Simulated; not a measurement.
**Geometry relaxation, with input and output: Cs (part 1 of 3)**

- system: Cs (Fm-3m, 1 atom in the cell)
- method: DFT, PBE, plane waves, PAW, PAW set soft_1, no spin polarisation

The structure was built on a prototype by a generator; it need not be a known phase. Figures and captions count atoms from 1; the log counts them from 0 in places.

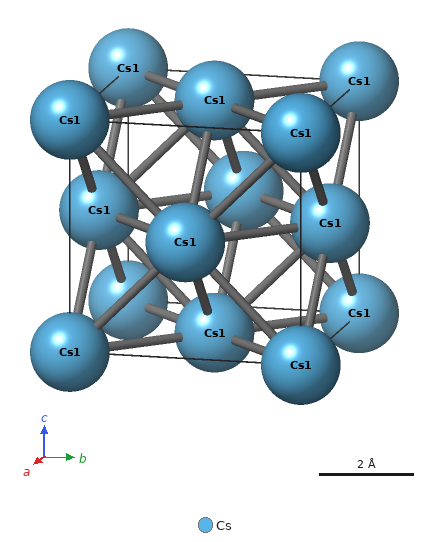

**Figure 1.** The input geometry (ball-and-stick view of the cell 4 times as large as that of the calculation, set on its symmetry axes, seen slightly off an axis; atoms are numbered from 1 in the order of the input).

## The input
```yaml
crystal:
  lattice:
    - [0.0, 2.5553258337, 2.5553258337]
    - [2.5553258337, 0.0, 2.5553258337]
    - [2.5553258337, 2.5553258337, 0.0]
  atoms:
    - { symbol: Cs, position: [0.0, 0.0, 0.0] }
kpoints:
  mp_grid: { grid: [12, 12, 12] }
scf:
  occupations: { method: cold, width: 0.005 }
hamiltonian:
  xc: pbe
  pseudopotentials: { kind: paw, paw: { folder: soft_1 } }
output:
  forces: true
  stress: true
relax:
  f_tol: 0.005
  max_steps: 80
  cell: {}
```

Launch command:
```bash
dft run input.yaml --threads 1 --pin off --max-ram 2048MiB --backend cpu --events-out ev --progress --plain --runs-dir out
```

## The program's output
```
Engine: dft, aarch64-unknown-linux-gnu
Pseudopotentials: kind: paw
Pseudopotential: Cs, paw, valence charge 9, recommended cutoff 420 eV (normal), [file]
Functional definition: PBE
  parameter kappa = 0.804
  parameter beta = 0.06672455060314922
  exchange = pbe_x(kappa = kappa, mu = beta*pi^2/3)
  correlation = pbe_c(beta = beta)
Crystal: 1 atoms, lattice volume = 33.371 Å³
Basis set: ecut = 420 eV, 645 PW (Γ), exchange–correlation on 50×50×50 points (8 copies of the dense FFT grid, shifted against one another)
Bands: 9, of which v1, the nominal top of the filled ones, is band 5 counted from 1 (4 counted from 0)
Symmetry: 48 space group operations
Space group: Fm-3m (ITA 225), of the structure as read, at distance tolerance 3.2e-5 Å
k-points: 72 of 1728
Non-local potential: Cs, projectors of the file, l = 0: 3, l = 1: 2, l = 2: 2, l = 3: 2
PAW form: soft (Blöchl's): semilocal exchange-correlation on the pseudo side does not see the compensation charge
PAW one-centre angular grid: Cs, 194 points (default); XC on 64 Gauss nodes
Initial density: superposition of atomic densities (chi_scale 0.1, normalization cell)
Initial wavefunctions: pseudopotential atomic-orbital guess
Functional: x = pbe(κ = 0.804, μ = 0.2195149727645171), c = pbe(β = 0.06672455060314922)
SCF iter   1: F=—  HF=-5669.602393 eV  |F-HF|=—  |Δ(HF+E_count)|=         —  Δρ=2.26e-2  dr2=2.54e-1  ethr=3.10e-3  ⟨swp⟩=7.8  Hψ=5436  notcnv=0
preconditioner: auto → none  [insulator: Δε(μ)=0.042 eV  Ē_g=12.966 eV  σ=0.005 eV  W_gap=0.62  n_scr=8 (ndim 8)  ℏωp=17.0 eV  f_vac=0.001  D(μ)=4.18/eV (n_scr^D=58)  ε∞_Penn≈2.7]
SCF iter   2: F=—  HF=-5669.492393 eV  |F-HF|=—  |Δ(HF+E_count)|=   1.10e-1  S|Δr|=    0.00e0  Δρ=7.44e-3  dr2=1.95e-2  ethr=2.82e-3  ⟨swp⟩=3.2  Hψ=1799  notcnv=0  defer=34
SCF iter   3: F=—  HF=-5669.483091 eV  |F-HF|=—  |Δ(HF+E_count)|=   9.30e-3  S|Δr|=    0.00e0  Δρ=1.82e-3  dr2=3.47e-4  ethr=2.16e-4  ⟨swp⟩=3.3  Hψ=1257  notcnv=0  defer=34
SCF iter   4: F=—  HF=-5669.482792 eV  |F-HF|=—  |Δ(HF+E_count)|=   2.99e-4  S|Δr|=    0.00e0  Δρ=1.05e-4  dr2=4.94e-6  ethr=3.85e-6  ⟨swp⟩=3.0  Hψ=1156  notcnv=0  defer=34
SCF iter   5: F=—  HF=-5669.482789 eV  |F-HF|=—  |Δ(HF+E_count)|=   2.56e-6  S|Δr|=    0.00e0  Δρ=1.21e-5  dr2=1.84e-8  ethr=1.11e-9  ⟨swp⟩=3.2  Hψ=2583  notcnv=0
SCF iter   6: F=-5669.482789 eV  HF=-5669.482789 eV  |F-HF|=2.73e-12  |Δ(HF+E_count)|=   2.32e-8  S|Δr|=    0.00e0  Δρ=7.96e-7  dr2=1.32e-10  ethr=2.04e-10  ⟨swp⟩=2.1  Hψ=2128  notcnv=0
SCF 1 converged in 6 iterations: F = -5669.482789 eV  dr2 = 1.32e-10
  greatest PAW one-centre occupation: 0.928 electrons in one spin orbital (limit 2), on the Cs atom at site 0 (counted from 0), in its partial waves of l = 0
relax step   1: F+E_penalty+E_count = -5669.48278941 eV  Δ(F+E_penalty+E_count) = +0.000e0 eV  max|allowed force component| = 0.000e0 eV/Å  Δτ_max = 0.0000 Å  P = +11.125 GPa  Ω = 33.371 Å³  (6 SCF iters, dr2 threshold 1.00e-7 eV, accepted)
Crystal: 1 atoms, lattice volume = 38.493 Å³
Basis set: ecut = 420 eV, 749 PW (Γ), exchange–correlation on 50×50×50 points (8 copies of the dense FFT grid, shifted against one another)
Initial density: handed on by an earlier stage of this run
Initial wavefunctions: those handed on with the density
iter 1 solved again at ethr=1.43e-4 eV; its pass at ethr=3.10e-3 eV (dr2=1.28e-2 eV) is discarded
SCF iter   1: F=—  HF=-5669.781601 eV  |F-HF|=—  |Δ(HF+E_count)|=         —  Δρ=4.47e-3  dr2=1.39e-2  ethr=1.43e-4  ⟨swp⟩=1.0  Hψ=6489  notcnv=0
preconditioner: auto → none  [insulator: Δε(μ)=0.027 eV  Ē_g=12.776 eV  σ=0.005 eV  W_gap=0.62  n_scr=8 (ndim 8)  ℏωp=15.8 eV  f_vac=0.003  D(μ)=4.10/eV (n_scr^D=58)  ε∞_Penn≈2.5]
SCF iter   2: F=—  HF=-5669.775841 eV  |F-HF|=—  |Δ(HF+E_count)|=   5.76e-3  S|Δr|=    0.00e0  Δρ=1.09e-3  dr2=9.07e-4  ethr=1.43e-4  ⟨swp⟩=3.2  Hψ=1290  notcnv=0
SCF iter   3: F=—  HF=-5669.775462 eV  |F-HF|=—  |Δ(HF+E_count)|=   3.78e-4  S|Δr|=    0.00e0  Δρ=2.24e-4  dr2=2.34e-5  ethr=1.01e-5  ⟨swp⟩=3.1  Hψ=1283  notcnv=0
SCF iter   4: F=—  HF=-5669.775451 eV  |F-HF|=—  |Δ(HF+E_count)|=   1.14e-5  S|Δr|=    0.00e0  Δρ=1.17e-5  dr2=2.53e-8  ethr=1.11e-9  ⟨swp⟩=3.8  Hψ=2653  notcnv=0
SCF iter   5: F=-5669.775451 eV  HF=-5669.775451 eV  |F-HF|=2.63e-10  |Δ(HF+E_count)|=   1.20e-8  S|Δr|=    0.00e0  Δρ=1.55e-6  dr2=6.96e-10  ethr=2.81e-10  ⟨swp⟩=2.9  Hψ=2120  notcnv=0
SCF 2 converged in 5 iterations: F = -5669.775451 eV  dr2 = 6.96e-10
  greatest PAW one-centre occupation: 0.931 electrons in one spin orbital (limit 2), on the Cs atom at site 0 (counted from 0), in its partial waves of l = 0
relax step   2: F+E_penalty+E_count = -5669.77545099 eV  Δ(F+E_penalty+E_count) = -2.927e-1 eV  max|allowed force component| = 0.000e0 eV/Å  Δτ_max = 0.0000 Å  P = +8.042 GPa  Ω = 38.493 Å³  energy of the carried Pulay correction = -4.954e-5 eV  (5 SCF iters, dr2 threshold 1.00e-7 eV, accepted)
Crystal: 1 atoms, lattice volume = 44.115 Å³
Basis set: ecut = 420 eV, 869 PW (Γ), exchange–correlation on 50×50×50 points (8 copies of the dense FFT grid, shifted against one another)
iter 1 solved again at ethr=1.05e-4 eV; its pass at ethr=3.10e-3 eV (dr2=9.46e-3 eV) is discarded
SCF iter   1: F=—  HF=-5670.030553 eV  |F-HF|=—  |Δ(HF+E_count)|=         —  Δρ=3.75e-3  dr2=1.04e-2  ethr=1.05e-4  ⟨swp⟩=1.0  Hψ=6580  notcnv=0
preconditioner: auto → none  [insulator: Δε(μ)=0.006 eV  Ē_g=12.428 eV  σ=0.005 eV  W_gap=0.66  n_scr=8 (ndim 8)  ℏωp=14.8 eV  f_vac=0.001  D(μ)=9.19/eV (n_scr^D=168)  ε∞_Penn≈2.4]
SCF iter   2: F=—  HF=-5670.026355 eV  |F-HF|=—  |Δ(HF+E_count)|=   4.20e-3  S|Δr|=    0.00e0  Δρ=9.72e-4  dr2=7.03e-4  ethr=1.05e-4  ⟨swp⟩=3.2  Hψ=1306  notcnv=0
SCF iter   3: F=—  HF=-5670.026292 eV  |F-HF|=—  |Δ(HF+E_count)|=   6.30e-5  S|Δr|=    0.00e0  Δρ=5.08e-4  dr2=1.91e-4  ethr=7.81e-6  ⟨swp⟩=3.0  Hψ=1282  notcnv=0
SCF iter   4: F=—  HF=-5670.026352 eV  |F-HF|=—  |Δ(HF+E_count)|=   5.91e-5  S|Δr|=    0.00e0  Δρ=1.58e-4  dr2=1.80e-5  ethr=2.12e-6  ⟨swp⟩=2.7  Hψ=1106  notcnv=0
SCF iter   5: F=—  HF=-5670.026354 eV  |F-HF|=—  |Δ(HF+E_count)|=   2.83e-6  S|Δr|=    0.00e0  Δρ=1.19e-5  dr2=3.82e-8  ethr=1.11e-9  ⟨swp⟩=4.1  Hψ=2575  notcnv=0
SCF iter   6: F=-5670.026354 eV  HF=-5670.026354 eV  |F-HF|=1.36e-11  |Δ(HF+E_count)|=   6.43e-9  S|Δr|=    0.00e0  Δρ=1.00e-6  dr2=6.16e-10  ethr=4.25e-10  ⟨swp⟩=2.9  Hψ=2197  notcnv=0
SCF 3 converged in 6 iterations: F = -5670.026354 eV  dr2 = 6.16e-10
  greatest PAW one-centre occupation: 0.933 electrons in one spin orbital (limit 2), on the Cs atom at site 0 (counted from 0), in its partial waves of l = 0
relax step   3: F+E_penalty+E_count = -5670.02635443 eV  Δ(F+E_penalty+E_count) = -2.509e-1 eV  max|allowed force component| = 0.000e0 eV/Å  Δτ_max = 0.0000 Å  P = +6.574 GPa  Ω = 44.115 Å³  energy of the carried Pulay correction = -9.643e-5 eV  (6 SCF iters, dr2 threshold 1.00e-7 eV, accepted)
Crystal: 1 atoms, lattice volume = 50.423 Å³
Basis set: ecut = 420 eV, 965 PW (Γ), exchange–correlation on 50×50×50 points (8 copies of the dense FFT grid, shifted against one another)
iter 1 solved again at ethr=9.87e-5 eV; its pass at ethr=3.10e-3 eV (dr2=8.88e-3 eV) is discarded
SCF iter   1: F=—  HF=-5670.260438 eV  |F-HF|=—  |Δ(HF+E_count)|=         —  Δρ=2.95e-3  dr2=9.63e-3  ethr=9.87e-5  ⟨swp⟩=1.1  Hψ=6539  notcnv=0
preconditioner: auto → none  [insulator: Δε(μ)=0.034 eV  Ē_g=12.171 eV  σ=0.005 eV  W_gap=0.75  n_scr=8 (ndim 8)  ℏωp=13.8 eV  f_vac=0.001  D(μ)=2.97/eV (n_scr^D=26)  ε∞_Penn≈2.3]
SCF iter   2: F=—  HF=-5670.256865 eV  |F-HF|=—  |Δ(HF+E_count)|=   3.57e-3  S|Δr|=    0.00e0  Δρ=8.28e-4  dr2=7.89e-4  ethr=9.87e-5  ⟨swp⟩=3.3  Hψ=1307  notcnv=0
SCF iter   3: F=—  HF=-5670.256703 eV  |F-HF|=—  |Δ(HF+E_count)|=   1.61e-4  S|Δr|=    0.00e0  Δρ=2.17e-4  dr2=3.55e-5  ethr=8.77e-6  ⟨swp⟩=3.1  Hψ=1216  notcnv=0
SCF iter   4: F=—  HF=-5670.256703 eV  |F-HF|=—  |Δ(HF+E_count)|=   3.83e-7  S|Δr|=    0.00e0  Δρ=1.02e-5  dr2=4.05e-8  ethr=1.11e-9  ⟨swp⟩=4.6  Hψ=2711  notcnv=0
SCF iter   5: F=-5670.256703 eV  HF=-5670.256703 eV  |F-HF|=6.20e-10  |Δ(HF+E_count)|=   3.39e-8  S|Δr|=    0.00e0  Δρ=1.05e-6  dr2=5.05e-10  ethr=4.51e-10  ⟨swp⟩=2.4  Hψ=2177  notcnv=0
SCF 4 converged in 5 iterations: F = -5670.256703 eV  dr2 = 5.05e-10
relax step   4: F+E_penalty+E_count = -5670.25670270 eV  Δ(F+E_penalty+E_count) = -2.303e-1 eV  max|allowed force component| = 0.000e0 eV/Å  Δτ_max = 0.0000 Å  P = +4.862 GPa  Ω = 50.423 Å³  energy of the carried Pulay correction = -1.417e-4 eV  (5 SCF iters, dr2 threshold 1.00e-7 eV, accepted)
Crystal: 1 atoms, lattice volume = 57.126 Å³
Basis set: ecut = 420 eV, 1139 PW (Γ), exchange–correlation on 50×50×50 points (8 copies of the dense FFT grid, shifted against one another)
iter 1 solved again at ethr=8.26e-5 eV; its pass at ethr=3.10e-3 eV (dr2=7.43e-3 eV) is discarded
SCF iter   1: F=—  HF=-5670.439275 eV  |F-HF|=—  |Δ(HF+E_count)|=         —  Δρ=2.48e-3  dr2=8.12e-3  ethr=8.26e-5  ⟨swp⟩=1.3  Hψ=6360  notcnv=0
preconditioner: auto → none  [insulator: Δε(μ)=0.057 eV  Ē_g=11.940 eV  σ=0.005 eV  W_gap=0.75  n_scr=8 (ndim 8)  ℏωp=13.0 eV  f_vac=0.001  D(μ)=3.94/eV (n_scr^D=50)  ε∞_Penn≈2.2]
SCF iter   2: F=—  HF=-5670.436962 eV  |F-HF|=—  |Δ(HF+E_count)|=   2.31e-3  S|Δr|=    0.00e0  Δρ=8.36e-4  dr2=9.09e-4  ethr=8.26e-5  ⟨swp⟩=3.2  Hψ=1272  notcnv=0
SCF iter   3: F=—  HF=-5670.436962 eV  |F-HF|=—  |Δ(HF+E_count)|=   1.93e-7  S|Δr|=    0.00e0  Δρ=2.07e-4  dr2=4.40e-5  ethr=1.01e-5  ⟨swp⟩=2.5  Hψ=1056  notcnv=0
SCF iter   4: F=—  HF=-5670.436976 eV  |F-HF|=—  |Δ(HF+E_count)|=   1.43e-5  S|Δr|=    0.00e0  Δρ=1.43e-5  dr2=1.08e-7  ethr=1.11e-9  ⟨swp⟩=4.4  Hψ=2907  notcnv=0
SCF iter   5: F=-5670.436976 eV  HF=-5670.436976 eV  |F-HF|=9.19e-10  |Δ(HF+E_count)|=   4.67e-8  S|Δr|=    0.00e0  Δρ=1.95e-6  dr2=2.10e-9  ethr=1.11e-9  ⟨swp⟩=4.0  Hψ=1897  notcnv=0
SCF 5 converged in 5 iterations: F = -5670.436976 eV  dr2 = 2.10e-9
relax step   5: F+E_penalty+E_count = -5670.43697632 eV  Δ(F+E_penalty+E_count) = -1.803e-1 eV  max|allowed force component| = 0.000e0 eV/Å  Δτ_max = 0.0000 Å  P = +3.769 GPa  Ω = 57.126 Å³  energy of the carried Pulay correction = -1.832e-4 eV  (5 SCF iters, dr2 threshold 1.00e-7 eV, accepted)
Crystal: 1 atoms, lattice volume = 64.593 Å³
Basis set: ecut = 420 eV, 1243 PW (Γ), exchange–correlation on 50×50×50 points (8 copies of the dense FFT grid, shifted against one another)
iter 1 solved again at ethr=3.51e-5 eV; its pass at ethr=3.10e-3 eV (dr2=3.16e-3 eV) is discarded
SCF iter   1: F=—  HF=-5670.575254 eV  |F-HF|=—  |Δ(HF+E_count)|=         —  Δρ=1.55e-3  dr2=3.79e-3  ethr=3.51e-5  ⟨swp⟩=2.4  Hψ=6537  notcnv=0
preconditioner: auto → none  [insulator: Δε(μ)=0.011 eV  Ē_g=11.760 eV  σ=0.005 eV  W_gap=0.87  n_scr=8 (ndim 8)  ℏωp=12.2 eV  f_vac=0.001  D(μ)=6.82/eV (n_scr^D=88)  ε∞_Penn≈2.1]
SCF iter   2: F=—  HF=-5670.573944 eV  |F-HF|=—  |Δ(HF+E_count)|=   1.31e-3  S|Δr|=    0.00e0  Δρ=6.04e-4  dr2=3.38e-4  ethr=3.51e-5  ⟨swp⟩=2.9  Hψ=1281  notcnv=0
SCF iter   3: F=—  HF=-5670.573910 eV  |F-HF|=—  |Δ(HF+E_count)|=   3.40e-5  S|Δr|=    0.00e0  Δρ=1.83e-4  dr2=1.71e-5  ethr=3.76e-6  ⟨swp⟩=3.0  Hψ=1213  notcnv=0
SCF iter   4: F=—  HF=-5670.573918 eV  |F-HF|=—  |Δ(HF+E_count)|=   8.53e-6  S|Δr|=    0.00e0  Δρ=7.03e-6  dr2=1.64e-8  ethr=1.11e-9  ⟨swp⟩=4.0  Hψ=2598  notcnv=0
SCF iter   5: F=-5670.573918 eV  HF=-5670.573918 eV  |F-HF|=5.40e-10  |Δ(HF+E_count)|=   2.84e-8  S|Δr|=    0.00e0  Δρ=7.68e-7  dr2=1.95e-10  ethr=1.82e-10  ⟨swp⟩=2.0  Hψ=2084  notcnv=0
SCF 6 converged in 5 iterations: F = -5670.573918 eV  dr2 = 1.95e-10
relax step   6: F+E_penalty+E_count = -5670.57391829 eV  Δ(F+E_penalty+E_count) = -1.369e-1 eV  max|allowed force component| = 0.000e0 eV/Å  Δτ_max = 0.0000 Å  P = +2.204 GPa  Ω = 64.593 Å³  energy of the carried Pulay correction = -2.229e-4 eV  (5 SCF iters, dr2 threshold 1.00e-7 eV, accepted)
Crystal: 1 atoms, lattice volume = 72.473 Å³
Basis set: ecut = 420 eV, 1411 PW (Γ), exchange–correlation on 50×50×50 points (8 copies of the dense FFT grid, shifted against one another)
iter 1 solved again at ethr=5.41e-5 eV; its pass at ethr=3.10e-3 eV (dr2=4.87e-3 eV) is discarded
SCF iter   1: F=—  HF=-5670.660153 eV  |F-HF|=—  |Δ(HF+E_count)|=         —  Δρ=1.67e-3  dr2=5.29e-3  ethr=5.41e-5  ⟨swp⟩=1.7  Hψ=6096  notcnv=0
preconditioner: auto → Kerker (q_TF=auto, 1.927 Å⁻¹)  [metal: Δε(μ)=0.007 eV  Ē_g=11.632 eV  σ=0.005 eV  W_gap=0.47  n_scr=14 (ndim 8)  ℏωp=11.5 eV  f_vac=0.001  D(μ)=2.27/eV (n_scr^D=14)]
SCF iter   2: F=—  HF=-5670.659888 eV  |F-HF|=—  |Δ(HF+E_count)|=   2.65e-4  S|Δr|=    0.00e0  Δρ=1.20e-3  dr2=2.95e-3  ethr=5.41e-5  ⟨swp⟩=1.0  Hψ=648  notcnv=0
SCF iter   3: F=—  HF=-5670.659771 eV  |F-HF|=—  |Δ(HF+E_count)|=   1.17e-4  S|Δr|=    0.00e0  Δρ=4.19e-4  dr2=3.44e-4  ethr=3.28e-5  ⟨swp⟩=2.7  Hψ=1144  notcnv=0
SCF iter   4: F=—  HF=-5670.659865 eV  |F-HF|=—  |Δ(HF+E_count)|=   9.34e-5  S|Δr|=    0.00e0  Δρ=1.16e-4  dr2=9.78e-6  ethr=3.82e-6  ⟨swp⟩=2.2  Hψ=1050  notcnv=0
SCF iter   5: F=—  HF=-5670.659855 eV  |F-HF|=—  |Δ(HF+E_count)|=   9.69e-6  S|Δr|=    0.00e0  Δρ=2.42e-5  dr2=7.92e-7  ethr=1.09e-7  ⟨swp⟩=2.0  Hψ=938  notcnv=0
SCF iter   6: F=-5670.659855 eV  HF=-5670.659855 eV  |F-HF|=4.26e-8  |Δ(HF+E_count)|=   3.24e-7  S|Δr|=    0.00e0  Δρ=7.07e-6  dr2=3.53e-8  ethr=1.11e-9  ⟨swp⟩=4.6  Hψ=1995  notcnv=0
SCF 7 converged in 6 iterations: F = -5670.659855 eV  dr2 = 3.53e-8
  greatest PAW one-centre occupation: 0.930 electrons in one spin orbital (limit 2), on the Cs atom at site 0 (counted from 0), in its partial waves of l = 0
relax step   7: F+E_penalty+E_count = -5670.65985526 eV  Δ(F+E_penalty+E_count) = -8.594e-2 eV  max|allowed force component| = 0.000e0 eV/Å  Δτ_max = 0.0000 Å  P = +1.239 GPa  Ω = 72.473 Å³  energy of the carried Pulay correction = -2.592e-4 eV  (6 SCF iters, dr2 threshold 1.00e-7 eV, accepted)
Crystal: 1 atoms, lattice volume = 81.196 Å³
Basis set: ecut = 420 eV, 1591 PW (Γ), exchange–correlation on 50×50×50 points (8 copies of the dense FFT grid, shifted against one another)
iter 1 solved again at ethr=1.83e-5 eV; its pass at ethr=3.10e-3 eV (dr2=1.65e-3 eV) is discarded
SCF iter   1: F=—  HF=-5670.702655 eV  |F-HF|=—  |Δ(HF+E_count)|=         —  Δρ=1.10e-3  dr2=1.97e-3  ethr=1.83e-5  ⟨swp⟩=2.9  Hψ=6389  notcnv=0
preconditioner: auto → none  [insulator: Δε(μ)=0.026 eV  Ē_g=11.504 eV  σ=0.005 eV  W_gap=0.63  n_scr=14 (ndim 8)  ℏωp=10.9 eV  f_vac=0.001  D(μ)=10.65/eV (n_scr^D=168)  ε∞_Penn≈1.9]
SCF iter   2: F=—  HF=-5670.702219 eV  |F-HF|=—  |Δ(HF+E_count)|=   4.36e-4  S|Δr|=    0.00e0  Δρ=5.25e-4  dr2=2.81e-4  ethr=1.83e-5  ⟨swp⟩=3.0  Hψ=1296  notcnv=0
SCF iter   3: F=—  HF=-5670.702265 eV  |F-HF|=—  |Δ(HF+E_count)|=   4.60e-5  S|Δr|=    0.00e0  Δρ=1.40e-4  dr2=2.97e-5  ethr=3.12e-6  ⟨swp⟩=2.1  Hψ=1003  notcnv=0
SCF iter   4: F=—  HF=-5670.702269 eV  |F-HF|=—  |Δ(HF+E_count)|=   4.57e-6  S|Δr|=    0.00e0  Δρ=3.90e-5  dr2=2.15e-6  ethr=3.30e-7  ⟨swp⟩=2.0  Hψ=765  notcnv=0
SCF iter   5: F=-5670.702271 eV  HF=-5670.702271 eV  |F-HF|=1.78e-9  |Δ(HF+E_count)|=   2.10e-6  S|Δr|=    0.00e0  Δρ=2.91e-6  dr2=7.42e-9  ethr=1.11e-9  ⟨swp⟩=4.0  Hψ=2536  notcnv=0
SCF 8 converged in 5 iterations: F = -5670.702271 eV  dr2 = 7.42e-9
  greatest PAW one-centre occupation: 0.929 electrons in one spin orbital (limit 2), on the Cs atom at site 0 (counted from 0), in its partial waves of l = 0
relax step   8: F+E_penalty+E_count = -5670.70227121 eV  Δ(F+E_penalty+E_count) = -4.242e-2 eV  max|allowed force component| = 0.000e0 eV/Å  Δτ_max = 0.0000 Å  P = +0.455 GPa  Ω = 81.196 Å³  energy of the carried Pulay correction = -2.939e-4 eV  (5 SCF iters, dr2 threshold 1.00e-7 eV, accepted)
Crystal: 1 atoms, lattice volume = 87.277 Å³
Basis set: ecut = 420 eV, 1687 PW (Γ), exchange–correlation on 50×50×50 points (8 copies of the dense FFT grid, shifted against one another)
iter 1 solved again at ethr=3.48e-6 eV; its pass at ethr=3.10e-3 eV (dr2=3.14e-4 eV) is discarded
SCF iter   1: F=—  HF=-5670.709388 eV  |F-HF|=—  |Δ(HF+E_count)|=         —  Δρ=6.02e-4  dr2=3.89e-4  ethr=3.48e-6  ⟨swp⟩=3.1  Hψ=6567  notcnv=0
preconditioner: auto → none  [insulator: Δε(μ)=0.068 eV  Ē_g=2.899 eV  σ=0.005 eV  W_gap=0.65  n_scr=14 (ndim 8)  ℏωp=4.0 eV  f_vac=0.001  D(μ)=3.90/eV (n_scr^D=26)  ε∞_Penn≈2.9]
SCF iter   2: F=—  HF=-5670.709301 eV  |F-HF|=—  |Δ(HF+E_count)|=   8.62e-5  S|Δr|=    0.00e0  Δρ=3.10e-4  dr2=4.91e-5  ethr=3.48e-6  ⟨swp⟩=3.0  Hψ=1294  notcnv=0
SCF iter   3: F=—  HF=-5670.709326 eV  |F-HF|=—  |Δ(HF+E_count)|=   2.40e-5  S|Δr|=    0.00e0  Δρ=7.42e-5  dr2=2.06e-6  ethr=5.45e-7  ⟨swp⟩=1.1  Hψ=669  notcnv=0
SCF iter   4: F=-5670.709326 eV  HF=-5670.709326 eV  |F-HF|=1.75e-9  |Δ(HF+E_count)|=   7.41e-7  S|Δr|=    0.00e0  Δρ=1.74e-6  dr2=3.04e-9  ethr=1.11e-9  ⟨swp⟩=3.1  Hψ=2244  notcnv=0
SCF 9 converged in 4 iterations: F = -5670.709326 eV  dr2 = 3.04e-9
relax step   9: F+E_penalty+E_count = -5670.70932625 eV  Δ(F+E_penalty+E_count) = -7.055e-3 eV  max|allowed force component| = 0.000e0 eV/Å  Δτ_max = 0.0000 Å  P = -0.065 GPa  Ω = 87.277 Å³  energy of the carried Pulay correction = -3.153e-4 eV  (4 SCF iters, dr2 threshold 1.00e-7 eV, accepted)
Crystal: 1 atoms, lattice volume = 86.463 Å³
iter 1 solved again at ethr=1.21e-7 eV; its pass at ethr=3.10e-3 eV (dr2=1.09e-5 eV) is discarded
```

Cost: the run behind this took 29 s (wall time) on one thread of Arm Neoverse V2, with a peak memory of 0.41 GiB. The host was shared, so the time is rough. The program was a development build.
